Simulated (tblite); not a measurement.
# Run report: CH6FSi2 (charge +1), energy and gradient calculation

System: CH6FSi2, charge +1.
Method: IPEA1-xTB, U-SCC (tblite 0.8.0).

The geometry is that of the parent species in another charge or spin state. The geometry comes from this level: GFN2-xTB.

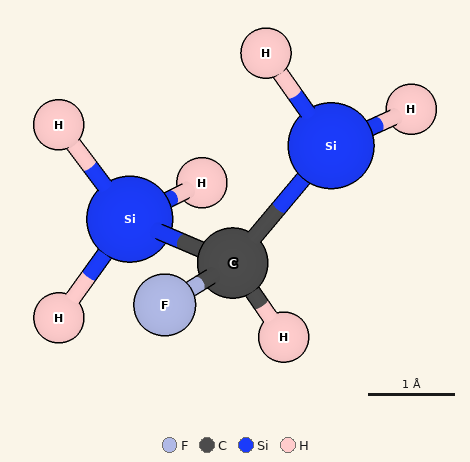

Fig. 1: The structure as given in the input (ball-and-stick view, seen at a tilt).

Input file (job.py)
```python
# IPEA1-xTB energy and gradient
import json
import numpy as np
from tblite.interface import Calculator
from tblite.interface import symbols_to_numbers

symbols = list(map(str, np.loadtxt("start.xyz", skiprows=2, usecols=0, dtype=str, ndmin=1)))
numbers = np.array(symbols_to_numbers(symbols))
positions = np.loadtxt("start.xyz", skiprows=2, usecols=(1, 2, 3), ndmin=2) / 0.529177210903

calculator = Calculator("IPEA1-xTB", numbers, positions, charge=1, uhf=0)
calculator.set("verbosity", 0)
calculator.set("accuracy", 0.1)
calculator.add("spin-polarization", 1.0)
res = calculator.singlepoint()

print(f"Energy: {res.get('energy') * 627.5095:.8f} kcal/mol")
eps = np.atleast_2d(res.get("orbital-energies")) * 27.211386
occ = np.atleast_2d(res.get("orbital-occupations"))
filled = occ.sum(axis=0) if eps.shape[0] == 1 else occ[0]
homo = np.nonzero(filled > 0.5)[0].max()
print(f"HOMO {eps[0, homo]:.4f} eV")
if homo + 1 < eps.shape[1]:
    print(f"LUMO {eps[0, homo + 1]:.4f} eV, gap {eps[0, homo + 1] - eps[0, homo]:.4f} eV")
mu = res.get("dipole") * 2.541746
print(f"dipole: {np.linalg.norm(mu):.4f} D, components " + " ".join(f"{c:.4f}" for c in mu))
q = res.get("charges")
g = res.get("gradient")
print("atom     charge      dE/dx        dE/dy        dE/dz   (Eh/bohr)")
for i, s in enumerate(symbols):
    print(f"{s:<2}{i + 1:<3} {q[i]:9.4f} {g[i, 0]:12.7f} {g[i, 1]:12.7f} {g[i, 2]:12.7f}")
print(f"gradient norm {np.linalg.norm(g):.6f} Eh/bohr")
out = {k: np.asarray(res.get(k)).tolist() for k in ("energy", "gradient", "charges", "dipole", "orbital-energies", "orbital-occupations")}
out.update(symbols=symbols, positions=(positions * 0.529177210903).tolist())
json.dump(out, open("results.json", "w"))
```

File start.xyz
```
10

F     -0.390210    -0.620660    -1.819520
C     -0.555140     0.060540    -0.602980
Si     0.395680     1.717620    -0.704390
Si    -0.030220    -1.152360     0.794500
H     -1.633240     0.248000    -0.533860
H      0.124820     2.511230     0.488710
H      1.807250     1.511640    -0.992910
H     -0.822820    -2.374170     0.685180
H     -0.288600    -0.461450     2.057950
H      1.392490    -1.440380     0.627310
```

Machine: 1 thread of Intel Xeon @ 2.50GHz (Skylake/Cascade Lake), 189 GiB of memory available, shared host.

Command:
```bash
python job.py
```

The program's output
```
Energy: -9082.86705365 kcal/mol
HOMO -16.0462 eV
LUMO -13.7076 eV, gap 2.3386 eV
dipole: 7.7173 D, components 0.2082 7.5178 -1.7309
atom     charge      dE/dx        dE/dy        dE/dz   (Eh/bohr)
F 1     -0.1259   -0.0070263    0.0022005   -0.0050955
C 2      0.0358    0.0011560   -0.0239933    0.0179560
Si3      0.5559   -0.0103534    0.0258676   -0.0264320
Si4      0.3182   -0.0060195    0.0139656   -0.0114040
H 5      0.1286    0.0094595   -0.0001494   -0.0033692
H 6      0.0595   -0.0010676   -0.0018457    0.0139701
H 7      0.0623    0.0118314   -0.0081592    0.0059535
H 8     -0.0072   -0.0055865   -0.0099212    0.0006681
H 9     -0.0124   -0.0017791    0.0040684    0.0086144
H 10    -0.0148    0.0093855   -0.0020333   -0.0008614
gradient norm 0.060626 Eh/bohr
```

Summary

| quantity | value |
| --- | --- |
| outcome | converged |
| total energy | −14.474469 hartree |
| basis functions | 40 |
| largest force | 1.975 eV/Å |
| HOMO | −16.05 eV |
| LUMO | −13.71 eV |
| peak memory | 0.067 GiB |

Timing: the tblite run behind this (10 atoms in its input) took 0.45 s of wall time on one thread of Intel Xeon at 2.5 GHz (Skylake/Cascade Lake). The machine was shared with other jobs.
